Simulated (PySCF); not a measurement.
# Ga2H4Cl2: electronic excitations at several levels of theory, part 2 of 2

PySCF 2.14.0. Atoms count from 0. Earlier steps stand in the parts before.

### 10 Ultraviolet spectrum: PBE0/def2-SVP

The job: settings as JSON, then the geometry in Å.

```
{"job": {"kind": "uv", "xc": "PBE0", "basis": "def2-SVP"}, "charge": 0, "multiplicity": 1}
Cl     0.068593     0.070737    -1.626783
Ga     1.755615     0.140702     0.037898
Cl     0.061198     0.073380     1.704089
Ga    -1.625223     0.001593     0.039644
H      2.424718    -1.261503     0.042487
H      2.305524     1.593965     0.040734
H     -2.175517    -1.451499     0.036843
H     -2.298227     1.401982     0.035312
```

Method: TDDFT PBE0/def2-SVP, vertical, gas phase, core orbitals frozen in the response.

The log of the run:

```text
coarse grid: 37352 points
cycle   1  E = -4770.9704700805  dE = -9.522e-01  |g| = 6.642e-01  |ddm| = 2.721e+00
cycle   2  E = -4770.9399069787  dE =  3.056e-02  |g| = 8.382e-01  |ddm| = 1.047e+00
cycle   3  E = -4771.0343662602  dE = -9.446e-02  |g| = 1.370e-02  |ddm| = 5.604e-01
cycle   4  E = -4771.0344188490  dE = -5.259e-05  |g| = 6.084e-03  |ddm| = 2.989e-02
cycle   5  E = -4771.0344284703  dE = -9.621e-06  |g| = 1.436e-03  |ddm| = 8.915e-03
final grid: 71560 points
cycle   6  E = -4771.0340991817  dE = -1.869e-07  |g| = 1.327e-03  |ddm| = 3.690e-03
cycle   7  E = -4771.0340992189  dE = -3.722e-08  |g| = 1.357e-03  |ddm| = 3.026e-03
cycle   8  E = -4771.0340995749  dE = -3.559e-07  |g| = 6.352e-05  |ddm| = 1.370e-03
cycle   9  E = -4771.0340995757  dE = -8.140e-10  |g| = 1.583e-05  |ddm| = 7.647e-05
converged SCF energy = -4771.0340995757

Static polarisability (au): isotropic 70.954, principal 63.427 64.076 85.358

Singlet excitations
state   eV       nm        f      main configurations
  1   6.2181    199.4   0.00000   H->L 0.98
  2   6.9771    177.7   0.00000   H->L+1 0.97
  3   6.9823    177.6   0.00000   H-1->L 0.91, H->L+3 0.08
  4   7.1830    172.6   0.00000   H-2->L 0.99
  5   7.3254    169.3   0.02143   H-3->L 0.74, H->L+2 0.22
  6   7.4766    165.8   0.00248   H->L+2 0.64, H-3->L 0.25, H-1->L+1 0.10
  7   7.6242    162.6   0.00000   H-4->L 0.99
  8   7.8848    157.2   0.00025   H->L+3 0.46, H-3->L+1 0.46
  9   7.9237    156.5   0.00627   H-1->L+1 0.83, H->L+2 0.12
 10   8.0429    154.2   0.00000   H-3->L+1 0.52, H->L+3 0.44

Triplet excitations (Tamm-Dancoff, eV): 5.9531 6.5336 6.5540 6.7716
```

Wall time 10 s (1 thread of Arm Neoverse V2, shared host); peak memory 0.61 GiB.

In short: HOMO -8.40 eV, LUMO -0.92 eV; lowest singlet 6.22 eV.

### 11 TDDFT and polarisability: PBE0/def2-TZVP

The job, as its differences from that of step 10:

```diff
@@ -1,2 +1,2 @@
-{"job": {"kind": "uv", "xc": "PBE0", "basis": "def2-SVP"}, "charge": 0, "multiplicity": 1}
+{"job": {"kind": "uv", "xc": "PBE0", "basis": "def2-TZVP"}, "charge": 0, "multiplicity": 1}
 Cl     0.068593     0.070737    -1.626783
```

Method: TDDFT PBE0/def2-TZVP, vertical, gas phase, core orbitals frozen in the response.

The log of the run:

```text
coarse grid: 37352 points
cycle   1  E = -4771.7409608401  dE = -8.788e-01  |g| = 1.035e+00  |ddm| = 2.170e+00
cycle   2  E = -4771.6654502899  dE =  7.551e-02  |g| = 1.401e+00  |ddm| = 1.126e+00
cycle   3  E = -4771.8416265617  dE = -1.762e-01  |g| = 2.665e-02  |ddm| = 6.454e-01
cycle   4  E = -4771.8417264679  dE = -9.991e-05  |g| = 1.578e-02  |ddm| = 2.829e-02
cycle   5  E = -4771.8417876897  dE = -6.122e-05  |g| = 2.956e-03  |ddm| = 1.263e-02
cycle   6  E = -4771.8417899662  dE = -2.277e-06  |g| = 4.758e-04  |ddm| = 2.890e-03
final grid: 71560 points
cycle   7  E = -4771.8414123696  dE = -9.003e-08  |g| = 6.188e-04  |ddm| = 1.506e-03
cycle   8  E = -4771.8414123257  dE =  4.389e-08  |g| = 9.034e-04  |ddm| = 8.443e-04
cycle   9  E = -4771.8414124286  dE = -1.029e-07  |g| = 4.924e-05  |ddm| = 4.467e-04
cycle  10  E = -4771.8414124291  dE = -4.675e-10  |g| = 1.030e-05  |ddm| = 4.234e-05
converged SCF energy = -4771.8414124291

Static polarisability (au): isotropic 81.348, principal 72.411 77.321 94.310

Singlet excitations
state   eV       nm        f      main configurations
  1   6.1884    200.3   0.00000   H->L 0.98
  2   6.8006    182.3   0.00000   H->L+1 0.97
  3   6.9225    179.1   0.00000   H-1->L 0.90, H->L+3 0.09
  4   7.1165    174.2   0.00000   H-2->L 0.99
  5   7.3009    169.8   0.03399   H->L+2 0.48, H-3->L 0.41
  6   7.4203    167.1   0.00003   H-3->L 0.58, H->L+2 0.30, H-1->L+1 0.10
  7   7.5674    163.8   0.00000   H-4->L 0.99
  8   7.7340    160.3   0.00265   H-3->L+1 0.36, H-1->L+1 0.35, H->L+3 0.15
  9   7.7447    160.1   0.00255   H-1->L+1 0.43, H-3->L+1 0.31, H->L+3 0.12
 10   7.9160    156.6   0.00000   H->L+3 0.62, H-3->L+1 0.31

Triplet excitations (Tamm-Dancoff, eV): 5.9175 6.3755 6.4669 6.6397
```

Run time: 23 s. Hardware: 1 thread of Arm Neoverse V2, shared host; peak memory 0.84 GiB.

In short: HOMO -8.44 eV, LUMO -0.99 eV; lowest singlet 6.19 eV.

### 12 TDDFT and polarisability: PBE0/aug-cc-pVDZ

The job, as its differences from that of step 11:

```diff
@@ -1,2 +1,2 @@
-{"job": {"kind": "uv", "xc": "PBE0", "basis": "def2-TZVP"}, "charge": 0, "multiplicity": 1}
+{"job": {"kind": "uv", "xc": "PBE0", "basis": "aug-cc-pVDZ"}, "charge": 0, "multiplicity": 1}
 Cl     0.068593     0.070737    -1.626783
```

Method: TDDFT PBE0/aug-cc-pVDZ, vertical, gas phase, core orbitals frozen in the response.

The log of the run:

```text
coarse grid: 37352 points
cycle   1  E = -4771.7229878697  dE = -8.762e-01  |g| = 3.766e-01  |ddm| = 5.414e+00
cycle   2  E = -4771.7234605997  dE = -4.727e-04  |g| = 3.676e-01  |ddm| = 2.438e+00
cycle   3  E = -4771.7600325856  dE = -3.657e-02  |g| = 3.327e-02  |ddm| = 1.133e+00
cycle   4  E = -4771.7603705978  dE = -3.380e-04  |g| = 6.779e-03  |ddm| = 8.699e-02
cycle   5  E = -4771.7603828074  dE = -1.221e-05  |g| = 8.072e-04  |ddm| = 1.702e-02
cycle   6  E = -4771.7603830187  dE = -2.112e-07  |g| = 3.584e-04  |ddm| = 3.636e-03
final grid: 71560 points
cycle   7  E = -4771.7601332020  dE = -2.937e-08  |g| = 3.645e-04  |ddm| = 4.446e-03
cycle   8  E = -4771.7601332053  dE = -3.303e-09  |g| = 3.482e-04  |ddm| = 1.724e-03
cycle   9  E = -4771.7601332427  dE = -3.735e-08  |g| = 5.323e-06  |ddm| = 8.324e-04
cycle  10  E = -4771.7601332427  dE = -3.638e-12  |g| = 2.973e-06  |ddm| = 2.034e-05
converged SCF energy = -4771.7601332427

Static polarisability (au): isotropic 86.268, principal 77.627 83.252 97.925

Singlet excitations
state   eV       nm        f      main configurations
  1   6.0962    203.4   0.00000   H->L 0.98
  2   6.6427    186.6   0.00000   H->L+1 0.96
  3   6.8424    181.2   0.00000   H-1->L 0.89, H->L+4 0.09
  4   7.0616    175.6   0.00000   H-2->L 0.98
  5   7.1012    174.6   0.02874   H->L+2 0.72, H-3->L 0.12
  6   7.2924    170.0   0.00097   H-3->L 0.85, H->L+2 0.09
  7   7.5030    165.2   0.00000   H-4->L 0.99
  8   7.5272    164.7   0.16479   H-1->L+1 0.54, H->L+3 0.40
  9   7.5593    164.0   0.05020   H->L+3 0.51, H-1->L+1 0.31, H->L+2 0.15
 10   7.6158    162.8   0.00000   H-3->L+1 0.60, H->L+4 0.30

Triplet excitations (Tamm-Dancoff, eV): 5.8269 6.2390 6.3824 6.4637
```

Wall time 18 s (1 thread of Arm Neoverse V2, shared host); peak memory 0.74 GiB.

This run: HOMO -8.43 eV, LUMO -1.12 eV; lowest singlet 6.10 eV.

### 13 Run by run: electronic excitations

Excitations and ground-state properties, with basis size and wall time:

```
                run  lowest singlet (eV)  brightest (eV)      f  gap (eV)  α (Å³)  μ (D)  functions     time
    B3LYP/def2-SVPD                 5.97            7.39  0.180      6.93   12.91   0.01        162  1.9 min
     PBE0/def2-SVPD                 6.13            7.65  0.146      7.37   12.75   0.01        162     79 s
BHandHLYP/def2-SVPD                 6.71            8.16  0.279      9.31   12.32   0.01        162     65 s
CAM-B3LYP/def2-SVPD                 6.41            7.86  0.243      9.58   12.69   0.01        162  1.7 min
  wB97X-D/def2-SVPD                 6.50            8.01  0.255     10.89   12.63   0.01        162     91 s
  LC-wPBE/def2-SVPD                 6.90            8.50  0.361     12.07   12.35   0.01        162     85 s
        PBE0/6-31G*                 6.18            7.21  0.029      7.43   10.58   0.01        108    9.2 s
      PBE0/def2-SVP                 6.22            7.33  0.021      7.48   10.51   0.01        120     10 s
     PBE0/def2-TZVP                 6.19            7.30  0.034      7.46   12.05   0.01        194     23 s
   PBE0/aug-cc-pVDZ                 6.10            7.53  0.165      7.31   12.78   0.01        162     18 s
```

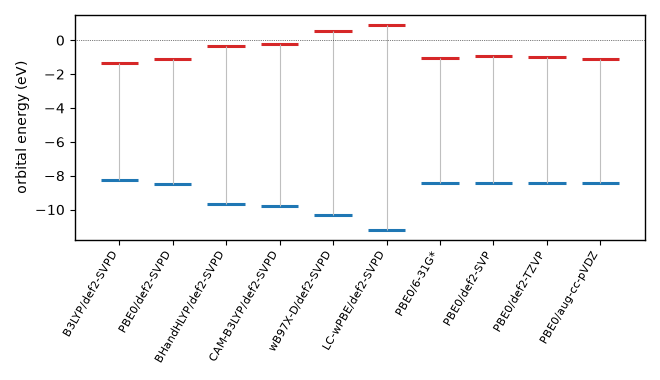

HOMO (blue) and LUMO (red) run by run.

### 14 Summary of results

What follows sums up all 2 parts.

| quantity | value |
| --- | --- |
| point group | D2h |
| rotational constants (main isotopes) | 2.50, 1.19, 0.83 GHz |
| lowest singlet (B3LYP/def2-SVPD) | 5.97 eV (208 nm), f = 0.000 |
| brightest single state of those computed | state 9, 7.39 eV, f = 0.180 |
| lowest triplet | 5.74 eV |
| vertical ionisation energy (ΔSCF) | 10.21 eV |
| vertical electron affinity (ΔSCF) | -0.22 eV (unbound: the value hangs on the basis) |
| range of the lowest singlet | 5.97 to 6.90 eV |

What this shows: Single values in the summary come from the first sound run of each kind (B3LYP/def2-SVPD), which need not be the best level. The start of the PBE0/def2-SVP relaxation was shaken at random by about 0.01 Å, so part of the energy gained, and of the first lengths quoted, undoes that. Over 9 steps the energy fell by 0.276 eV; of the close pairs, Cl2–Ga3 changed most, 2.244 to 2.371 Å. No frequency check was run at this level, so the end point may be a saddle. The first singlet state (HOMO→LUMO 0.99) lies at 5.97 eV and is dark; of the 10 states computed, the strongest absorption comes from state 9 at 7.39 eV. The lowest triplet lies 0.22 eV below the lowest singlet (triplets in Tamm-Dancoff, singlets in full TDDFT). ΔSCF puts the ionisation energy at 10.21 eV, 1.96 eV above −ε(HOMO). The lowest singlet runs from 5.97 eV (B3LYP/def2-SVPD) to 6.90 eV (LC-wPBE/def2-SVPD), while the orbital gap spans 6.93 to 12.07 eV. The lowest state need not be the same one in every run.
